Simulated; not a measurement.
System: TaTlS2, space group P3m1 (No. 156), 4 atoms in the cell.

```
Ta Tl S
1.0
     3.36882    0.00000    0.00000
    -1.68441    2.91748    0.00000
     0.00000    0.00000    9.26570
Ta Tl S
1 1 2
Direct
  0.00000 0.00000 0.22349
  0.66667 0.33333 0.72616
  0.66667 0.33333 0.39069
  0.33333 0.66667 0.05524
```

Computed with an electronic-structure code: DFT PBE, scalar-relativistic, plane waves, PAW, no spin polarisation, 18×18×6 k mesh, 420 eV cutoff.

What does the calculation give for the electronic structure? The path is Γ–M–K–Γ–A–L–H–A|L–M|H–K.

A metal: 2 bands cross the Fermi level along this path. At A the nearest levels lie 0.82 eV below and 0.13 eV above the Fermi level. The density of states at the Fermi level is about 1.9 per eV and cell (mean within 0.25 eV), or 0.49 per atom. By projected weight, the states within 0.3 eV of the Fermi level are Ta 5d (50 %), Tl 6p (30 %) and S 3p (15 %).

The structure is an invented one, so it need not be a known or stable phase. Spin-orbit coupling is left out, which matters for Tl and Ta.

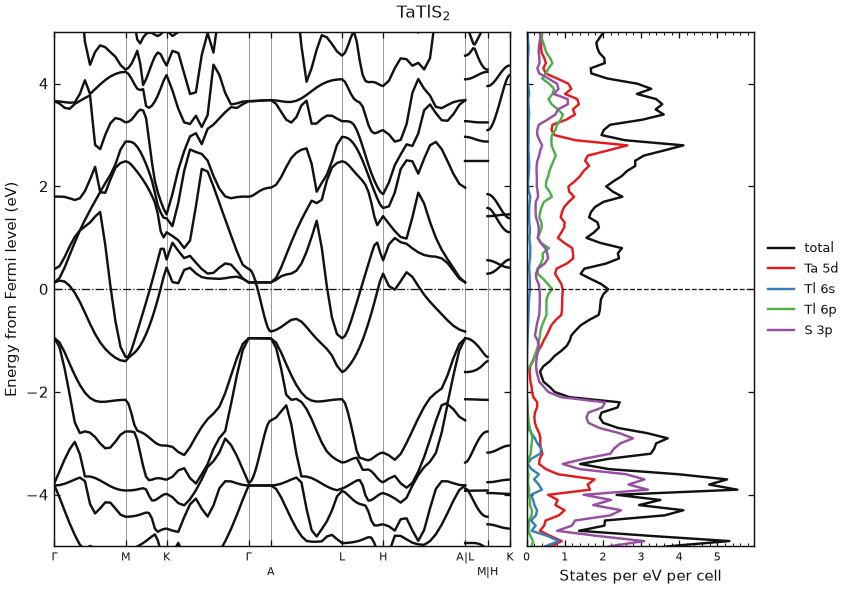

Band structure and density of states. Energies are counted from the Fermi level. The partial curves are projected on Löwdin-orthogonalised atomic shells.

Run time: the PBE single point behind this (4 atoms in its input) took 3 min (wall time) on one thread of Arm Neoverse V1, with a peak memory of 0.85 GiB. Command: `dft run input.yaml --threads 1 --pin off --max-ram 2560MiB --backend cpu --events-out ev --progress --plain --runs-dir out`. The host was shared with other jobs. The program was a development build.
